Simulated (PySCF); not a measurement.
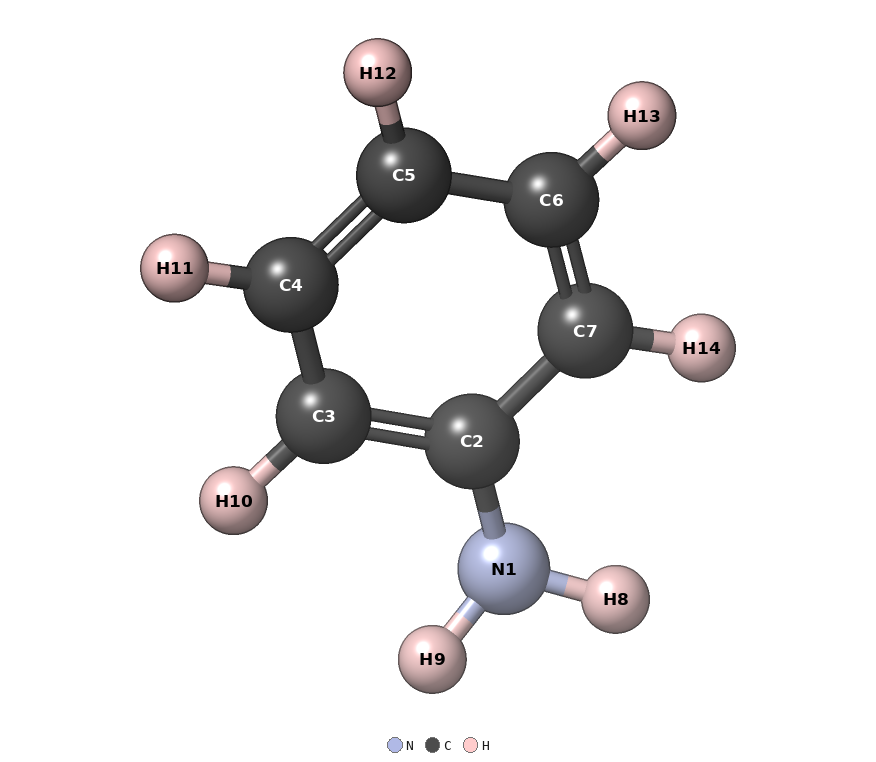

The geometry was computed by an optimisation with PBE0-D3(BJ)/def2-SVP. No frequency run is at hand to confirm it as a minimum. Method: B3LYP/pcJ-1 indirect spin-spin coupling, non-relativistic, gas phase (PySCF 2.14.0). Isotopes: 13C, 1H, 15N.

Give the spin–spin coupling constants of these pairs, with the number of bonds between them: N1/C2, N1/H9, N1/H8, N1/C3, N1/C7, N1/C4, N1/C6, N1/H10, N1/H14.

```tsv
pair	bonds apart	J (Hz)
N1, C2	1	−13.9
N1, H9	1	−85.0
N1, H8	1	−85.1
N1, C3	2	−3.4
N1, C7	2	−3.4
N1, C4	3	−1.2
N1, C6	3	−1.2
N1, H10	3	−2.2
N1, H14	3	−2.2
```

Run time: the B3LYP/pcJ-1 indirect spin-spin coupling run behind this (14 atoms in its input) needed 43 s of wall time on one thread (processor not recorded).
